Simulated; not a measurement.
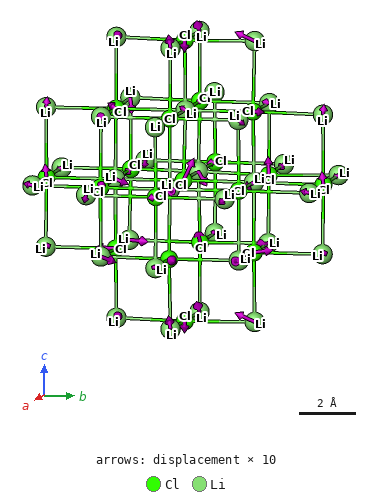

This is a relaxation of a defect cell of composition Cl32Li31. The starting structure is drawn; purple arrows show the displacements, 10 times their true length.

Style: ball-and-stick. Shown: the atoms within 5.8 Å of the atom that moves most (axes of the cell of the calculation), slightly off an axis.

Level of theory: DFT, PBEsol, PAW, plane waves. (plane-wave cutoff 420 eV; k-point mesh 1 × 1 × 1; mesh shifted by (0.25, 0.25, 0.25); collinear spin; atoms relaxed in a fixed cell; force threshold 0.03 eV/Å; at most 80 steps)

> Describe the change and its energy.

The atom that moves furthest is a Cl atom (0.093 Å along [0 1 2]). Largest moves by element: Cl 0.093 Å, Li 0.088 Å. The lattice vectors keep their values. Among the contacts that change: Cl–Li 2.596 → 2.494 Å, Cl–Li 2.552 → 2.462 Å, Cl–Li 2.578 → 2.497 Å, Cl–Li 2.560 → 2.489 Å. Among the angles between lasting bonds that change: Cl–Li–Cl 89.8° → 95.1°, Cl–Li–Cl 90.3° → 95.5°, Li–Cl–Li 179.6° → 174.6°. After 2 geometry steps the energy has fallen by 0.187 eV per cell of the calculation. The largest force component goes from 0.24 to 0.013 eV/Å.

Cost: the PBEsol relaxation behind this (63 atoms in its input) took 5.4 s on one NVIDIA GB300 GPU, with 8 threads of Arm Neoverse V2. The command was `dft run in.yaml --threads 8 --pin off --max-ram 118750MiB --runs-dir r --events-out ev --progress --plain --backend cuda --devices 0,`. The host was shared, and the program was a development build.
